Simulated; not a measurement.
# Where in k electrons pass: Rh(100) / three layers of Cu(100) / Rh(100)

Electrons pass Rh(100) / three layers of Cu(100) / Rh(100) along the stacking direction (LDA). Each point is one wave vector in the plane, which is kept on the way through; one spin is counted, at 0.01 eV from the Fermi level. The mesh has 28 × 28 points. All parts share one lattice in the plane, so those that would have another are stretched or squeezed there. The atoms stand where they were built, without relaxation.

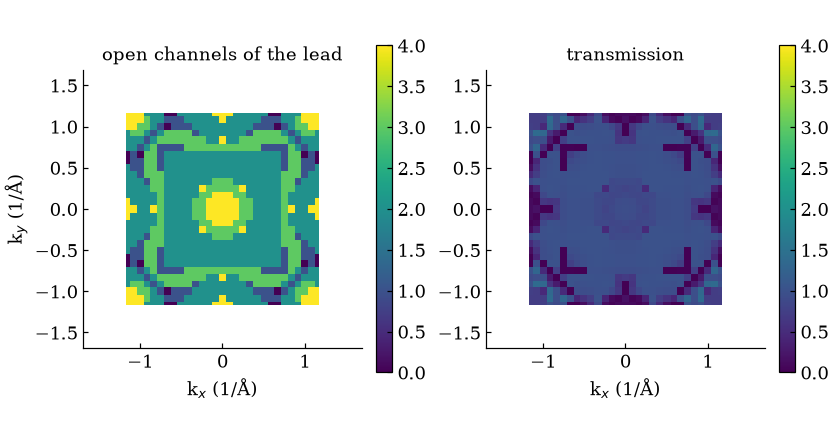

Averaged over the zone the lead offers 2.22 channels a cell and 0.80 passes, 36 %.

Values given without a source come from calculations.

Measured cost: 5.4 min on 4 threads of Arm Neoverse V1, shared host (SCF and transmission, LDA, Cu3Rh8, 11 atoms, k-mesh 14×14×2, cutoff 420 eV).
